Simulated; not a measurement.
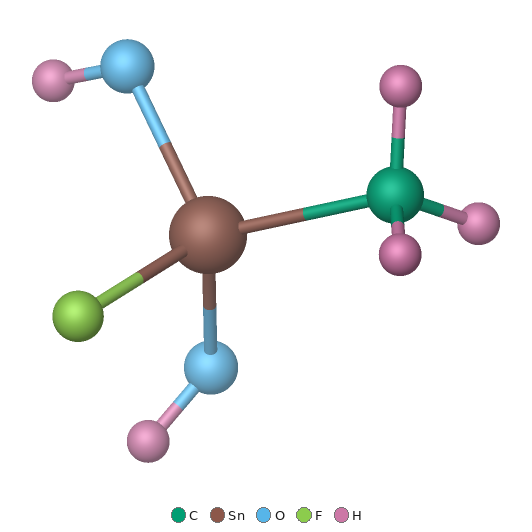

Every bond is drawn as one stick, whatever its order.

Describe the molecule.

The molecule is CH5FO2Sn. As SMILES it reads `[CH3][Sn]([OH])([OH])[F]`. The point group is C1. Coordination: 1 C tetrahedral; 1 Sn tetrahedral; 2 O bent.

More results for the same structure follow; atom numbers are the same in all pictures, views and colours differ. Computed geometry: PBE0-D4/def2-TZVP optimisation.

Geometry

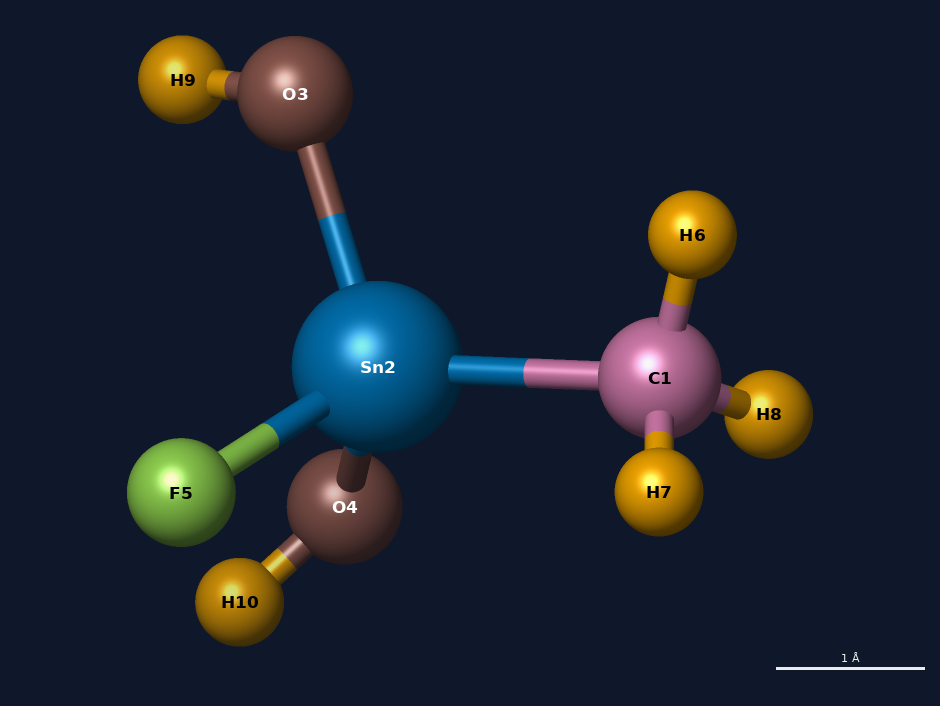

Which atoms are bonded, and how long are the bonds?

```csv
bond,length (Å)
C1–Sn2,2.105
C1–H6,1.089
C1–H7,1.089
C1–H8,1.089
Sn2–O3,1.944
Sn2–O4,1.950
Sn2–F5,1.924
O3–H9,0.961
O4–H10,0.961
```

Vibrations

Harmonic vibrations computed with RKS PBE0-D4/def2-TZVP, core potentials on Sn at a stationary point of the same level.

Question: List the wavenumbers.

Answer: 24 modes: 37, 97, 127, 153, 171, 189, 207, 246, 554, 610, 642, 648, 785, 786, 853, 864, 1232, 1450, 1450, 3081, 3186, 3189, 3882, 3888 cm⁻¹.

Electronic properties

Method: RKS CAM-B3LYP-D4/def2-TZVPP, core potentials on Sn.

Computed properties:

- HOMO energy (Kohn–Sham orbital): −10.28 eV
- LUMO energy (Kohn–Sham orbital): −0.10 eV
- HOMO–LUMO gap: 10.18 eV
- dispersion correction: −15.9 kJ/mol

Charges

The questions are on Mulliken charges. Method: RKS PBE0-D4/def2-TZVP, core potentials on Sn.

Question: Which atom carries the highest charge (most positive or least negative)?

Answer: Sn2 (1.33 e).

Question: And the lowest?

Answer: O3, O4 (−0.68 e).

List the Mulliken charges.

| atom | value (e) |
| --- | --- |
| C1 | −0.65 |
| Sn2 | 1.33 |
| O3 | −0.68 |
| O4 | −0.68 |
| F5 | −0.49 |
| H6 | 0.17 |
| H7 | 0.17 |
| H8 | 0.17 |
| H9 | 0.33 |
| H10 | 0.33 |

Dipole moment

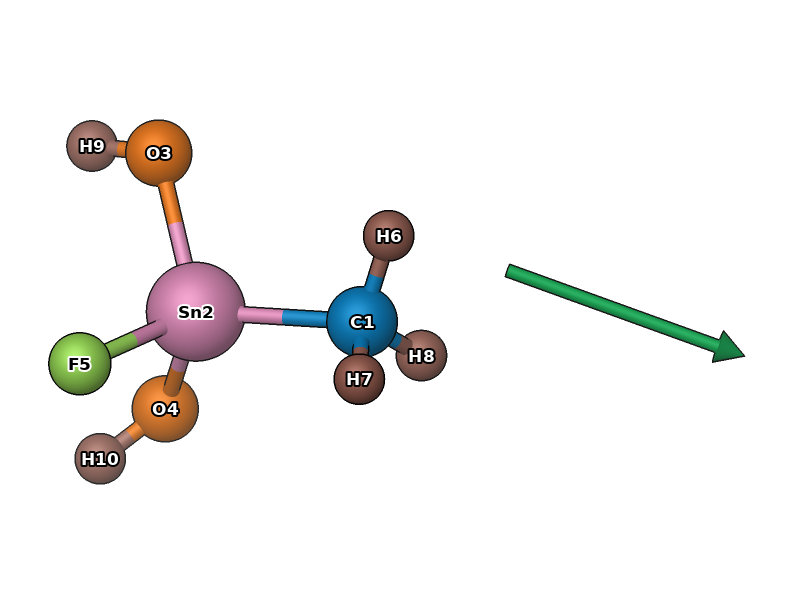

The arrow beside the molecule shows the direction of the dipole moment, from the negative to the positive end (its length means nothing). Method: RKS PBE0-D4/def2-TZVP, core potentials on Sn.

Question: How large is the dipole moment?

Answer: 1.59 D; it points from the side of H9 to the side of H8 (the outermost atoms at the two ends).

Mulliken values depend strongly on the basis set and can even reverse the polarity of a bond.

Wall times with 10 atoms in the input: CAM-B3LYP-D4/def2-TZVPP single point, 3.4 s; PBE0-D4/def2-TZVP relaxation, 33 s; PBE0-D4/def2-TZVP vibrational analysis, 2.8 min. They ran on 4 threads of Arm Neoverse V1. Launch command: `dft run in.yaml --threads 4 --pin off --events-out ev --progress --plain --max-ram 10444MiB`. Each time covers all that its run computed. The hosts were shared with other jobs. The program was a development build.
